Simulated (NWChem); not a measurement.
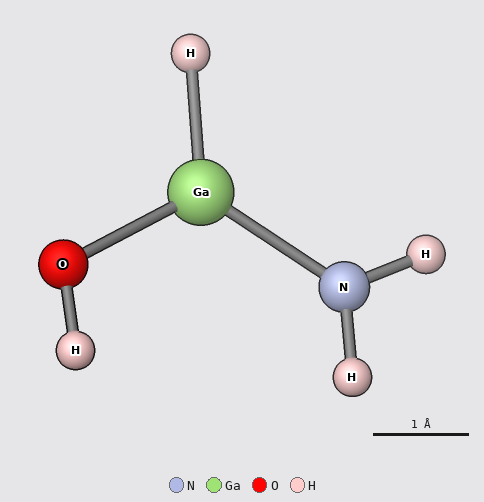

The structure (ball-and-stick view, seen at a tilt). Sticks mark near contacts.

# GaNH4O: energy and gradient calculation

GaNH4O, SMILES [NH2][GaH][OH], computed with B3LYP/6-31G*, RKS (NWChem 7.3.0).

The geometry comes from this level: PBE0-D4/def2-TZVP.

## Log
```
E = -55974.841328 eV
forces (eV/A):
N    -0.04289    0.00319   -0.01502
Ga   -0.02119    0.01070    0.15072
O     0.43580   -0.02196    0.36592
H    -0.01275   -0.01383   -0.27002
H    -0.23623    0.03090    0.14187
H     0.00915    0.00406    0.09009
H    -0.13190   -0.01311   -0.46352
```

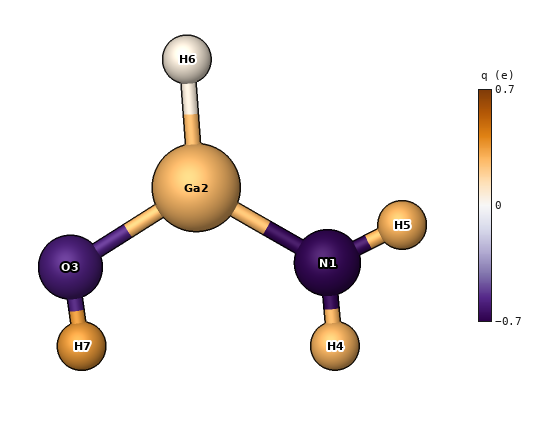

Löwdin charges, as the colour of each atom (ball-and-stick view, seen on its broad side; atoms are numbered from 1 in the order of the input). By element: N −0.67, Ga +0.27, O −0.59 and H +0.06 to +0.35 e.

This output came from the following input.

## Input file
```python
from ase.io import read
from ase.calculators.nwchem import NWChem

atoms = read('test.xyz')

calc = NWChem(
    label='test',
    theory='dft',
    memory='2200 mb',
    basis='6-31G*',
    dft={'xc': 'b3lyp', 'mult': '1', 'grid': 'xfine', 'convergence': 'energy 1e-08', 'iterations': '100', 'mulliken': None, 'print': 'low'},
)
atoms.calc = calc

forces = atoms.get_forces()
e = atoms.get_potential_energy()
print(f"E = {e:.6f} eV")
print("forces (eV/A):")
for s, f in zip(atoms.symbols, forces):
    print(f"{s:2s} {f[0]:10.5f} {f[1]:10.5f} {f[2]:10.5f}")
```

## File test.xyz
```
7

N     -1.169100     0.089600    -0.272700
Ga     0.386800    -0.009600     0.652700
O      1.898500    -0.208700    -0.282300
H     -1.247100     0.041200    -1.273700
H     -2.065600     0.201700     0.168100
H      0.481300     0.067600     2.194500
H      1.776500    -0.249900    -1.232400
```

## File test.nwi
```
title "test"

permanent_dir test

scratch_dir test

start test

geometry units angstrom nocenter noautosym noautoz
  N  -1.1691000000000000e+00 8.9599999999999999e-02 -2.7270000000000000e-01
  Ga 3.8679999999999998e-01 -9.5999999999999992e-03 6.5269999999999995e-01
  O  1.8985000000000001e+00 -2.0870000000000000e-01 -2.8230000000000000e-01
  H  -1.2471000000000001e+00 4.1200000000000001e-02 -1.2737000000000001e+00
  H  -2.0655999999999999e+00 2.0169999999999999e-01 1.6810000000000000e-01
  H  4.8130000000000001e-01 6.7599999999999993e-02 2.1945000000000001e+00
  H  1.7765000000000000e+00 -2.4990000000000001e-01 -1.2323999999999999e+00
end

memory 2200 mb

basis noprint
   * library 6-31G*
end

dft
  xc b3lyp
  mult 1
  grid xfine
  convergence energy 1e-08
  iterations 100
  mulliken
  print low
end

task dft gradient
```

Launch command:
```bash
export ASE_NWCHEM_COMMAND="nwchem PREFIX.nwi > PREFIX.nwo"
python run.py
```

## Key numbers

| quantity | value |
| --- | --- |
| outcome | converged |
| total energy | −2057.037494 hartree |
| largest force | 0.569 eV/Å |
| hardware | 1 thread of Intel Xeon (Granite Rapids), 16 GiB of memory available, shared host |
| wall time | 24 s |
| peak memory | 0.13 GiB |
